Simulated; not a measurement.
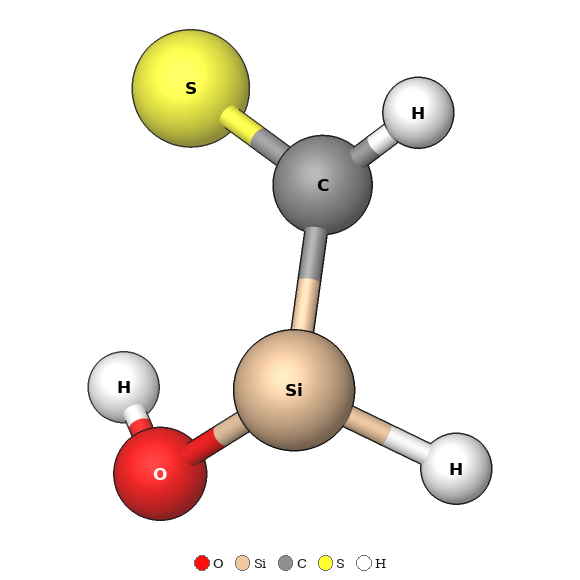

Source: calculation with the program.

The picture shows a molecular structure as a ball-and-stick model. Every bond is drawn as one stick, whatever its order.

Charge −1, singlet.

**Which formula does it have?**

CH3OSSi(-), 7 atoms: 1 carbon, 3 hydrogen, 1 oxygen, 1 sulfur and 1 silicon.

**Count the bonded pairs by element.**

1 O–Si, 1 C–Si, 1 O–H, 1 Si–H, 1 C–S, 1 C–H. Sticks follow a distance rule.

**Which point group does it belong to?**

C1.

**How many atoms are distinct by symmetry?**

7: 1 O, 1 Si, 1 C, 1 S, 1 H, 1 H, 1 H.

A run of the PBE0-D4/def2-TZVPD calculation behind this (7 atoms in its input) needed 87 s on 2 threads of Intel Xeon Platinum 8259CL. The host was shared, so the time is rough. The program was a development build.
